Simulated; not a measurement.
# States layer by layer in 1T-SnSe₂ monolayer

The density of states of 1T-SnSe₂ monolayer, projected onto the atoms of each layer (PBE-D3(BJ), 12 × 12 k-points in the plane). Symbols along the top name the layers, the dashed line is the valence edge. The brightest or darkest 1 % of values share one colour.

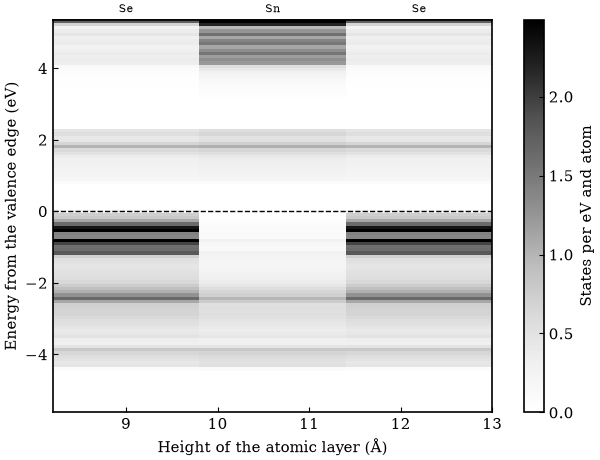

On this mesh of k-points the gap is 0.78 eV, and no layer has states in it. In the top 1 eV of the valence band the Se layers at 9.0 and 12.2 Å have the most states per atom (1.66 per eV), in the lowest 1 eV of the conduction band the Sn layer at 10.6 Å (0.34). Spin–orbit coupling is left out.

Values given without a source come from calculations.

Cost of the run (SCF, bands and DOS, PBE-D3(BJ), SnSe2, 3 atoms, k-mesh 12×12×1, cutoff 420 eV): 16 s of wall time on 2 threads of Intel Xeon at 2.70GHz, shared host.
